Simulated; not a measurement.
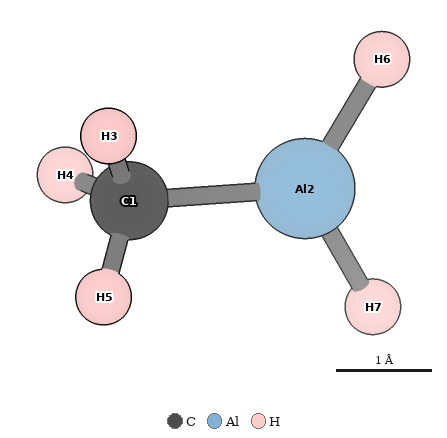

The structure as given in the input (ball-and-stick view, seen at a tilt; atoms are numbered from 1 in the order of the input). Sticks mark near contacts. Bond lengths as drawn: Al–C 1.95 Å, Al–H 1.59 Å and C–H 1.09 to 1.10 Å.

# Two runs on CH5Al

System: CH5Al.
Method of run A: RKS SPW92/def2-TZVPP.

The geometry comes from this level: PBE0-D4/def2-TZVP. Text and figures count atoms from 1; the logs count them from 0 in places.

Input, run A:
```yaml
crystal:
  periodic: [false, false, false]
  atoms:
    - {symbol: C, position_ang: [-0.448469, -0.695645, -0.355495]}
    - {symbol: Al, position_ang: [0.562909, 0.778282, 0.424709]}
    - {symbol: H, position_ang: [-1.063053, -1.219627, 0.380849]}
    - {symbol: H, position_ang: [-1.134388, -0.306439, -1.118223]}
    - {symbol: H, position_ang: [0.193360, -1.425483, -0.855577]}
    - {symbol: H, position_ang: [0.016015, 1.549337, 1.703444]}
    - {symbol: H, position_ang: [1.934826, 1.251575, -0.225407]}
basis:
  gaussian: {orbitals: def2-TZVPP}
hamiltonian: {xc: lda}
output: {orbitals: {seedname: orbitals}}
```

Hardware: 2 CPU threads, shared host.

Output (run A):
```
Functional definition: SPW92
  exchange = slater_x
  correlation = pw_c
744 factors; their error is unknown
mean field evaluation 1: about -7664.9994 eV, gradient 6.8e1 eV
mean field evaluation 2: about -7645.5202 eV, gradient 9.4e1 eV
mean field evaluation 4: about -7675.5413 eV, gradient 3.2e0 eV
mean field evaluation 8: about -7675.5821 eV, gradient 2.3e-2 eV
mean field evaluation 16: about -7675.5713 eV, gradient 3.0e-5 eV
mean field -7675.57128753 eV, -282.0720421275 hartree, gradient 3.0e-5 eV, S^2 0.000000; 0 other end points of the search recorded, 0 dependent functions left out
reference -7675.57132715 eV, -282.0720435836 hartree; 12, 12 occupied and 131, 131 virtual orbitals, 744 factors
Total energy: -7675.57132715 eV, -282.0720435836 hartree
```

The input of run B differs as follows (lines with − go, lines with + come):
```diff
-hamiltonian: {xc: lda}
+hamiltonian: {xc: {name: r2SCANh}, dispersion: d4}
```

How does run B compare with run A?

The total energies belong to different models, so their difference says nothing on which is more stable or more accurate. The HOMO goes from −6.92 to −7.57 eV. The LUMO goes from −2.30 to −1.44 eV.

Output (run B):
```
Functional definition: r2SCANh
  parameter a = 0.1
  parameter k0 = 0.174
  parameter k1 = 0.065
  parameter a1 = 4.9479
  exchange = (1 - a)*r2scan_x(k0 = k0, k1 = k1, a1 = a1) + a*exact_x
  correlation = r2scan_c
744 factors; their error is unknown
mean field evaluation 1: about -7707.3820 eV, gradient 5.4e1 eV
mean field evaluation 2: about -7703.0162 eV, gradient 6.2e1 eV
mean field evaluation 4: about -7714.0642 eV, gradient 7.8e-1 eV
mean field evaluation 8: about -7714.0615 eV, gradient 2.9e-1 eV
mean field -7714.06159499 eV, -283.4865348371 hartree, gradient 2.0e-5 eV, S^2 0.000000; 0 other end points of the search recorded, 0 dependent functions left out
reference -7714.06160659 eV, -283.4865352633 hartree; 12, 12 occupied and 131, 131 virtual orbitals, 744 factors
Total energy: -7714.08099669 eV, -283.4872478365 hartree
```

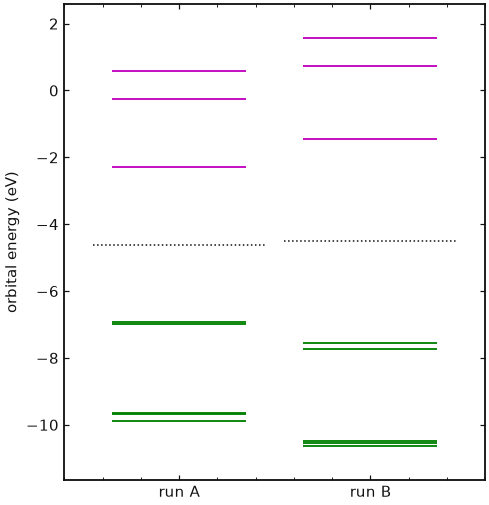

The five highest filled and three lowest empty orbital energies of the two runs; the dotted lines part filled from empty levels. The HOMO–LUMO gap is 4.62 eV in run A and 6.12 eV in run B.

The two runs side by side:

| quantity | run A | run B |
| --- | --- | --- |
| outcome | converged | converged |
| total energy (hartree) | −282.072044 | −283.487248 |
| HOMO (eV) | −6.92 | −7.57 |
| LUMO (eV) | −2.30 | −1.44 |
| basis functions | 143 | 143 |
| wall time (shared host) | 0.65 s | 2 s |
